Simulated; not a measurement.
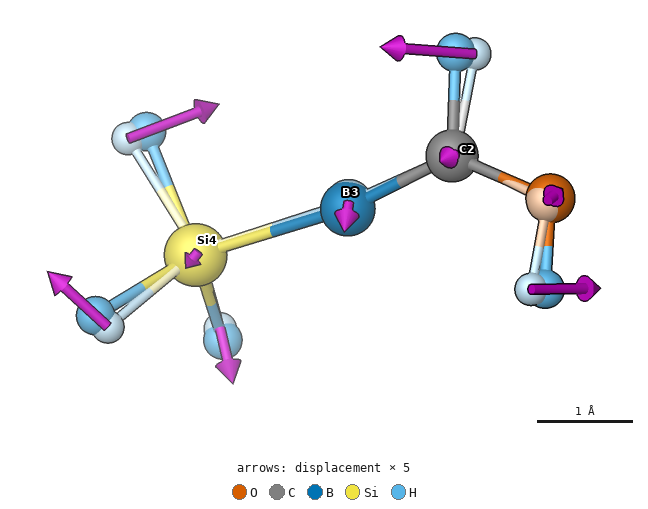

A relaxation of CH5BOSi. The starting structure is drawn faded, the final one solid; purple arrows show the displacements, magnified 5 times. The two geometries are superimposed by the best rigid fit.

Style: ball-and-stick. Shown at a tilt.

The calculation used RKS PBE0-D4/def2-TZVP.

Input file:
```yaml
crystal:
  periodic: [false, false, false]
  atoms:
    - {symbol: O, position_ang: [0.260100, 2.487960, -1.102290]}
    - {symbol: C, position_ang: [0.530400, 1.489490, -0.183880]}
    - {symbol: B, position_ang: [0.103460, 0.180500, 0.043540]}
    - {symbol: Si, position_ang: [-0.353220, -1.633190, 0.504740]}
    - {symbol: H, position_ang: [-0.392310, 2.172650, -1.734640]}
    - {symbol: H, position_ang: [1.272160, 1.860510, 0.528720]}
    - {symbol: H, position_ang: [0.629980, -2.194300, 1.447300]}
    - {symbol: H, position_ang: [-0.382760, -2.548640, -0.652190]}
    - {symbol: H, position_ang: [-1.667810, -1.814980, 1.148690]}
basis:
  gaussian: {orbitals: def2-TZVP}
hamiltonian: {xc: pbe0, dispersion: d4}
relax: {f_tol: 0.005, max_steps: 200}
```

Launched with:
```bash
dft run in.yaml --threads 2 --pin off --events-out ev --progress --plain --max-ram 4352MiB
```

### Atoms of which element are displaced furthest, and by how much?

Hydrogen: up to 0.24 Å, against 0.07 Å for boron.

### Describe the change and its energy.

Over 12 accepted moves (16 points after the start) the energy falls by 0.059 eV. The largest force component goes from 0.95 to 0.002 eV/Å. The line search rejected the trial steps at points 4, 7, 11, 15 of the run, counted from 0. The forces were under the threshold at step 14 (counted from 0), but the run went on from there. The largest move after the best rigid fit is that of H6, 0.24 Å. Largest moves by element: H 0.24 Å, B 0.07 Å, O 0.07 Å, C 0.06 Å, Si 0.05 Å. Near-neighbour distances that change, for instance: B3–Si4 1.926 → 1.959 Å, O1–C2 1.383 → 1.360 Å, Si4–H7 1.473 → 1.491 Å, Si4–H8 1.476 → 1.487 Å. Among the angles between lasting bonds that change: B3–Si4–H7 110.7° → 104.3°, H8–Si4–H9 104.4° → 108.2°, C2–B3–Si4 174.1° → 171.0°.

A run of the PBE0-D4/def2-TZVP relaxation behind this (9 atoms in its input) took 55 s on 2 threads of Arm Neoverse V2. The host was shared, so the time is rough. The program was a development build.
